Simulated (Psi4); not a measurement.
BCl$_{2}$F: field calculation

- system: BCl$_{2}$F
- method: MP2.5/6-311G*, RHF, in an applied electric field (Psi4 1.11)

The geometry comes from this level: GFN2-xTB.

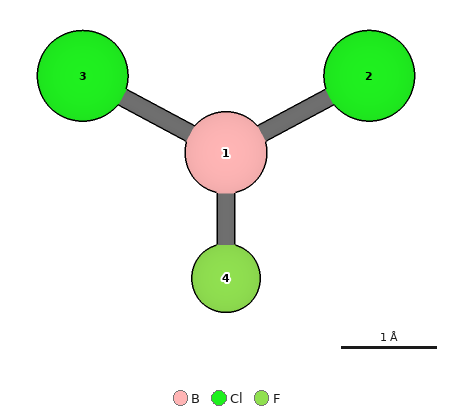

**Figure 1.** The structure as given in the input (ball-and-stick view, seen on its broad side; atoms are numbered from 1 in the order of the input).

The input (job.py):
```python
import psi4

psi4.set_memory('1600 MB')
psi4.set_num_threads(1)
psi4.set_output_file('run.log', False)

m = psi4.geometry("""
0 1
B     -0.07158283    -0.11944959    -0.00090707
Cl     3.15880950    -0.27710944     0.02598373
Cl    -1.72764431     2.65909032    -0.03210645
F     -1.35958236    -2.26253129     0.00702978
units au
symmetry c1
no_reorient
no_com
""")

options = {'basis': '6-311G*', 'scf_type': 'disk_df', 'freeze_core': True, 'mp_type': 'df', 'perturb_h': True, 'perturb_with': 'dipole', 'perturb_dipole': [0.0, 0.01, 0.0]}
psi4.set_options(options)

E = psi4.energy("mp2.5")
print('E =', round(E, 9))
```

Machine: 1 thread of Intel Xeon (Granite Rapids), 16 GiB of memory available, shared host.

Run as:
```bash
python job.py
```

The program's output:
```
:18:34:41,77 INFO     [psi4.driver.driver:534] Return energy(): -1043.8847897714263

    h
    h
    h

    -----------------------------------------------------------------------

    Memory:     1.5 GiB
    Threads:    1
                ecpint, einsums, f̶o̶r̶t̶e̶, gauxc, gcp, g̶d̶m̶a̶, geometric, g̶p̶u̶_̶d̶f̶c̶c̶,
                i̶n̶t̶e̶g̶r̶a̶t̶o̶r̶x̶x̶, i̶p̶i̶, libefp, m̶d̶i̶, m̶p̶2̶d̶, m̶r̶c̶c̶, ooo,
                o̶p̶e̶n̶f̶e̶r̶m̶i̶o̶n̶p̶s̶i̶4̶, pcmsolver, p̶s̶i̶4̶f̶o̶c̶k̶c̶i̶, p̶s̶i̶x̶a̶s̶,
                p̶y̶e̶i̶n̶s̶u̶m̶s̶, r̶e̶s̶p̶, s̶i̶m̶i̶n̶t̶, s̶n̶s̶m̶p̶2̶,
                v̶2̶r̶d̶m̶_̶c̶a̶s̶s̶c̶f̶

   => Loading Basis Set <=

    Name: 6-311G*
    Role: ORBITAL
    Keyword: BASIS

         ---------------------------------------------------------
                                   SCF
                              RHF Reference
                        1 Threads,   1525 MiB Core
         ---------------------------------------------------------

  ==> Geometry <==

    Molecular point group: c1
    Full point group: C1

    Geometry (in Bohr), charge = 0, multiplicity = 1:

       Center              X                  Y                   Z               Mass
    ------------   -----------------  -----------------  -----------------  -----------------
         B           -0.071582830000    -0.119449590000    -0.000907070000    11.009305360000
         CL           3.158809500000    -0.277109440000     0.025983730000    34.968852682000
         CL          -1.727644310000     2.659090320000    -0.032106450000    34.968852682000
         F           -1.359582360000    -2.262531290000     0.007029780000    18.998403162730

  Running in c1 symmetry.

  Rotational constants: A =      0.22496  B =      0.10593  C =      0.07202 [cm^-1]
  Rotational constants: A =   6744.10919  B =   3175.79486  C =   2159.08428 [MHz]
  Nuclear repulsion =  183.442714970843980

  Charge       = 0
  Multiplicity = 1
  Electrons    = 48
  Nalpha       = 24
  Nbeta        = 24

  ==> Algorithm <==

  SCF Algorithm Type is DISK_DF.
  DIIS enabled.
  MOM disabled.
  Fractional occupation disabled.
  Guess Type is SAD.
  Energy threshold   = 1.00e-08
  Density threshold  = 1.00e-08
  Integral threshold = 1.00e-12

  ==> Primary Basis <==

  Basis Set: 6-311G*
    Blend: 6-311G*
    Number of shells: 40
    Number of basis functions: 88
    Number of Cartesian functions: 92
    Spherical Harmonics?: true
    Max angular momentum: 2

   => Loading Basis Set <=

    Name: (6-311G* AUX)
    Role: JKFIT
    Keyword: DF_BASIS_SCF

  ==> Integral Setup <==

  ==> DiskDFJK: Density-Fitted J/K Matrices <==

    J tasked:                  Yes
    K tasked:                  Yes
    wK tasked:                  No
    Integrals threads:           1
    Memory [MiB]:             1144
    Algorithm:                Core
    Integral Cache:           SAVE
    Schwarz Cutoff:          1E-12
    Fitting Condition:       1E-10

   => Auxiliary Basis Set <=

  Basis Set: (6-311G* AUX)
    Blend: CC-PVTZ-JKFIT
    Number of shells: 124
    Number of basis functions: 400
    Number of Cartesian functions: 482
    Spherical Harmonics?: true
    Max angular momentum: 4

  Perturbing V by 0.010000 mu(y).
  Minimum eigenvalue in the overlap matrix is 1.3867234807E-02.
  Reciprocal condition number of the overlap matrix is 3.2693001440E-03.
    Using symmetric orthogonalization.

  ==> Pre-Iterations <==

  SCF Guess: Superposition of Atomic Densities via on-the-fly atomic UHF (no occupation information).

   -------------------------
    Irrep   Nso     Nmo
   -------------------------
     A         88      88
   -------------------------
    Total      88      88
   -------------------------

  ==> Iterations <==

                           Total Energy        Delta E     RMS |[F,P]|

   @DF-RHF iter SAD: -1042.95118249199322   -1.04295e+03   0.00000e+00
   @DF-RHF iter   1: -1043.26360461167474   -3.12422e-01   3.95762e-03 ADIIS/DIIS
   @DF-RHF iter   2: -1043.29820686207381   -3.46023e-02   2.39699e-03 ADIIS/DIIS
   @DF-RHF iter   3: -1043.31209428787884   -1.38874e-02   3.06610e-04 ADIIS/DIIS
   @DF-RHF iter   4: -1043.31272372792159   -6.29440e-04   1.10907e-04 ADIIS/DIIS
   @DF-RHF iter   5: -1043.31282756727001   -1.03839e-04   2.86296e-05 DIIS
   @DF-RHF iter   6: -1043.31283465511001   -7.08784e-06   7.87280e-06 DIIS
   @DF-RHF iter   7: -1043.31283517921338   -5.24103e-07   1.74553e-06 DIIS
   @DF-RHF iter   8: -1043.31283521030514   -3.10918e-08   4.25195e-07 DIIS
   @DF-RHF iter   9: -1043.31283521256478   -2.25964e-09   9.00408e-08 DIIS
   @DF-RHF iter  10: -1043.31283521264504   -8.02629e-11   2.77873e-08 DIIS
   @DF-RHF iter  11: -1043.31283521265186   -6.82121e-12   7.97138e-09 DIIS
  Energy and wave function converged.

  ==> Post-Iterations <==

    Orbital Energies [Eh]
    ---------------------

    Doubly Occupied:

       1A   -104.881725     2A   -104.865062     3A    -26.326032
       4A    -10.611392     5A    -10.594156     6A     -8.079555
       7A     -8.077196     8A     -8.076862     9A     -8.062229
      10A     -8.059856    11A     -8.059489    12A     -7.786751
      13A     -1.643331    14A     -1.184330    15A     -1.141912
      16A     -0.805852    17A     -0.727418    18A     -0.702916
      19A     -0.680571    20A     -0.579265    21A     -0.543163
      22A     -0.529678    23A     -0.499790    24A     -0.485099

    Virtual:

      25A      0.106257    26A      0.162987    27A      0.233899
      28A      0.273986    29A      0.332360    30A      0.348604
      31A      0.352817    32A      0.377306    33A      0.418319
      34A      0.422529    35A      0.441803    36A      0.465003
      37A      0.513226    38A      0.608322    39A      0.761559
      40A      0.911449    41A      0.959794    42A      0.990223
      43A      1.020835    44A      1.066257    45A      1.084788
      46A      1.098581    47A      1.112661    48A      1.120330
      49A      1.183784    50A      1.328512    51A      1.345805
      52A      1.365531    53A      1.369582    54A      1.489791
      55A      1.510324    56A      1.596366    57A      1.733961
      58A      1.790236    59A      1.991381    60A      1.994062
      61A      2.462364    62A      2.466014    63A      2.483886
      64A      2.511440    65A      2.528342    66A      2.581765
      67A      2.728756    68A      2.748663    69A      4.206917
      70A      4.228439    71A      4.400423    72A      4.480103
      73A      4.806886    74A      6.701981    75A      6.780349
      76A      6.913088    77A     10.329823    78A     10.426171
      79A     15.112595    80A     26.281089    81A     26.301018
      82A     26.307807    83A     26.353683    84A     26.727723
      85A     26.851705    86A     68.671877    87A    219.180379
      88A    219.279904

    Final Occupation by Irrep:
              A
    DOCC [    24 ]
    NA   [    24 ]
    NB   [    24 ]

  @DF-RHF Final Energy: -1043.31283521265186

   => Energetics <=

    Nuclear Repulsion Energy =            183.4427149708439799
    One-Electron Energy =               -1807.5038397515418183
    Two-Electron Energy =                 580.7482895680458341
    Total Energy =                      -1043.3128352126518621

Computation Completed

Properties will be evaluated at   0.000000,   0.000000,   0.000000 [a0]

Properties computed using the SCF density matrix

 Multipole Moments:

 ------------------------------------------------------------------------------------
     Multipole            Electronic (a.u.)      Nuclear  (a.u.)        Total (a.u.)
 ------------------------------------------------------------------------------------

 L = 1.  Multiply by 2.5417464519 to convert [e a0] to [Debye]
 Dipole X            :        -11.5992903           11.7356528            0.1363625
 Dipole Y            :        -19.6982892           19.5336454           -0.1646438
 Dipole Z            :          0.0450673           -0.0453536           -0.0002863
 Magnitude           :                                                    0.2137812

 ------------------------------------------------------------------------------------

	total time  =          0 seconds =       0.00 minutes
  Constructing Basis Sets for DFOCC...

   => Loading Basis Set <=

    Name: (6-311G* AUX)
    Role: JKFIT
    Keyword: DF_BASIS_SCF

   => Loading Basis Set <=

    Name: (6-311G* AUX)
    Role: RIFIT
    Keyword: DF_BASIS_CC

  Module DFOCC Options:
  ----------------------------------------------------------------------------
  ACTIVE                        => (empty)
  BASIS_RELATIVISTIC            => (empty)
  BENCH                         => (empty)
  CC_DIIS_MAX_VECS              => (empty)
  CC_DIIS_MIN_VECS              => (empty)
  CC_LAMBDA                     => (empty)
  CC_MAXITER                    => (empty)
  CC_TYPE                       => (empty)
  CHOLESKY                      => FALSE           !
  CHOLESKY_TOLERANCE            => (empty)
  CI_TYPE                       => (empty)
  COMPUT_S2                     => (empty)
  CUBEPROP_BASIS_FUNCTIONS      => (empty)
  CUBEPROP_FILEPATH             => (empty)
  CUBEPROP_ISOCONTOUR_THRESHOLD => (empty)
  CUBEPROP_ORBITALS             => (empty)
  CUBEPROP_TASKS                => (empty)
  CUBIC_BASIS_TOLERANCE         => (empty)
  CUBIC_BLOCK_MAX_POINTS        => (empty)
  CUBIC_GRID_OVERAGE            => (empty)
  CUBIC_GRID_SPACING            => (empty)
  CUTOFF                        => (empty)
  DDX                           => (empty)
  DEBUG                         => (empty)
  DERTYPE                       => (empty)
  DF_BASIS_CC                   => (empty)
  DIE_IF_NOT_CONVERGED          => (empty)
  DKH_ORDER                     => (empty)
  DOCC                          => (empty)
  DO_DIIS                       => (empty)
  DO_LEVEL_SHIFT                => (empty)
  DO_SCS                        => FALSE           !
  DO_SOS                        => FALSE           !
  E3_SCALE                      => (empty)
  EKT_IP                        => (empty)
  EXTERNAL_POTENTIAL_SYMMETRY   => (empty)
  E_CONVERGENCE                 => 1e-06           !
  FREEZE_CORE                   => 1               !
  FREEZE_CORE_POLICY            => (empty)
  FROZEN_DOCC                   => (empty)
  FROZEN_UOCC                   => (empty)
  HESS_TYPE                     => (empty)
  INTEGRAL_CUTOFF               => (empty)
  INTEGRAL_PACKAGE              => (empty)
  LEVEL_SHIFT                   => (empty)
  LINEQ_SOLVER                  => (empty)
  LITERAL_CFOUR                 => (empty)
  LS_THC_BASIS_TOLERANCE        => (empty)
  LS_THC_DF                     => (empty)
  LS_THC_PRUNING_SCHEME         => (empty)
  LS_THC_RADIAL_POINTS          => (empty)
  LS_THC_SPHERICAL_POINTS       => (empty)
  LS_THC_S_EPSILON              => (empty)
  LS_THC_WEIGHTS_TOLERANCE      => (empty)
  MAT_NUM_COLUMN_PRINT          => (empty)
  MAX_MOGRAD_CONVERGENCE        => (empty)
  MAX_RADIAL_MOMENT             => (empty)
  MBIS_D_CONVERGENCE            => (empty)
  MBIS_MAXITER                  => (empty)
  MBIS_PRUNING_SCHEME           => (empty)
  MBIS_RADIAL_POINTS            => (empty)
  MBIS_SPHERICAL_POINTS         => (empty)
  MOLDEN_WITH_VIRTUAL           => (empty)
  MOLDEN_WRITE                  => (empty)
  MO_DIIS_NUM_VECS              => (empty)
  MO_MAXITER                    => (empty)
  MO_STEP_MAX                   => (empty)
  MP2_AMP_TYPE                  => (empty)
  MP2_OS_SCALE                  => (empty)
  MP2_SOS_SCALE                 => (empty)
  MP2_SOS_SCALE2                => (empty)
  MP2_SS_SCALE                  => (empty)
  MP2_TYPE                      => (empty)
  MP_TYPE                       => DF              !
  NAT_ORBS                      => FALSE           !
  NUM_FROZEN_DOCC               => (empty)
  NUM_FROZEN_UOCC               => (empty)
  NUM_GPUS                      => (empty)
  OCC_ORBS_PRINT                => (empty)
  OEPROP                        => (empty)
  OO_SCALE                      => (empty)
  OPT_METHOD                    => (empty)
  ORBITAL_OPTIMIZER_PACKAGE     => (empty)
  ORB_OPT                       => FALSE           !
  ORB_RESP_SOLVER               => (empty)
  ORTH_TYPE                     => (empty)
  PARENT_SYMMETRY               => (empty)
  PCG_BETA_TYPE                 => (empty)
  PCG_CONVERGENCE               => (empty)
  PCG_MAXITER                   => (empty)
  PCM                           => (empty)
  PE                            => (empty)
  PPL_TYPE                      => (empty)
  PRINT                         => (empty)
  PRINT_NOONS                   => (empty)
  PROPERTIES                    => (empty)
  PROPERTIES_ORIGIN             => (empty)
  PUREAM                        => (empty)
  QCHF                          => (empty)
  QC_MODULE                     => (empty)
  RAS1                          => (empty)
  RAS2                          => (empty)
  RAS3                          => (empty)
  RAS4                          => (empty)
  READ_SCF_3INDEX               => (empty)
  REGULARIZATION                => (empty)
  REG_PARAM                     => (empty)
  RELATIVISTIC                  => (empty)
  REMP_A                        => (empty)
  RESTRICTED_DOCC               => (empty)
  RESTRICTED_UOCC               => (empty)
  RMS_MOGRAD_CONVERGENCE        => (empty)
  R_CONVERGENCE                 => (empty)
  SCF_TYPE                      => DISK_DF         !
  SCREENING                     => (empty)
  SCS_TYPE                      => (empty)
  SOCC                          => (empty)
  SOS_TYPE                      => (empty)
  TRIPLES_IABC_TYPE             => (empty)
  WFN                           => (empty)
  WFN_TYPE                      => DF-OMP2.5       !
  WRITER_FILE_LABEL             => (empty)
  ZORA_BASIS_TOLERANCE          => (empty)
  ZORA_NR_DEBUG                 => (empty)
  ZORA_PRUNING_SCHEME           => (empty)
  ZORA_RADIAL_POINTS            => (empty)
  ZORA_SPHERICAL_POINTS         => (empty)

	For this residual convergence, default PCG convergence is:     1.00e-07
	For this energy convergence, default residual convergence is:     3.16e-07

 ==============================================================================
 ==============================================================================
 ==============================================================================

                    DF-MP2.5

 ==============================================================================
 ==============================================================================
 ==============================================================================

	MO spaces...

	 FC   OCC   VIR   FV
	----------------------
	 12   12    64    0

	Number of basis functions in the DF-CC basis: 406

	Total memory requirement for DF+CC int:     33.51 MB

	Computing DF-MP2 energy ...
	=======================================================================
	Nuclear Repulsion Energy (a.u.)    :   183.44271497084398
	DF-HF Energy (a.u.)                : -1043.31283521265186
	REF Energy (a.u.)                  : -1043.31283521265186
	DF-MP2 Correlation Energy (a.u.)   :    -0.56304596627186
	DF-MP2 Total Energy (a.u.)         : -1043.87588117892369
	=======================================================================

	=======================================================================
	================ MP2.5 FINAL RESULTS ==================================
	=======================================================================
	Nuclear Repulsion Energy (a.u.)    :   183.44271497084398
	SCF Energy (a.u.)                  : -1043.31283521265186
	REF Energy (a.u.)                  : -1043.31283521265186
	DF-MP3 Correlation Energy (a.u.)   :    -0.58086315127707
	DF-MP3 Total Energy (a.u.)         : -1043.89369836392893
	DF-MP2.5 Correlation Energy (a.u.) :    -0.57195455877436
	DF-MP2.5 Total Energy (a.u.)       : -1043.88478977142631
	=======================================================================

	total time  =          1 seconds =       0.02 minutes
```

Standard output:
```
E = -1043.884789771
```

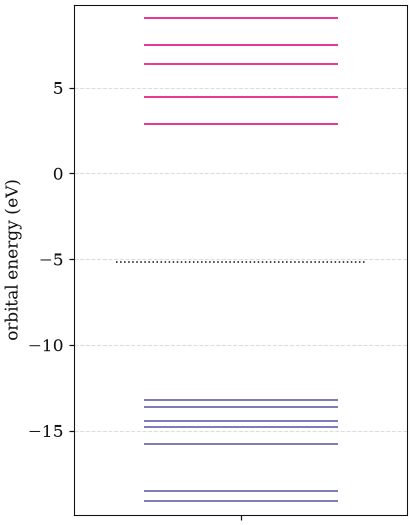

**Figure 2.** Orbital energies near the frontier (SCF reference); the dotted line parts filled from empty levels, and levels within 0.02 eV of each other stand side by side. Highest filled −13.20 eV, lowest empty 2.89 eV, 16.09 eV apart.

Key numbers:

```json
{"quantity": "outcome", "value": "converged"}
{"quantity": "total energy", "value": "−1043.884790 hartree"}
{"quantity": "SCF energy", "value": "−1043.312835 hartree"}
{"quantity": "MP2 energy", "value": "−1043.875881 hartree"}
{"quantity": "correlation energy", "value": "−0.571955 hartree"}
{"quantity": "basis functions", "value": "88"}
{"quantity": "HOMO of the SCF reference", "value": "−13.20 eV"}
{"quantity": "LUMO of the SCF reference", "value": "2.89 eV"}
{"quantity": "wall time", "value": "1.9 s"}
{"quantity": "peak memory", "value": "0.25 GiB"}
```
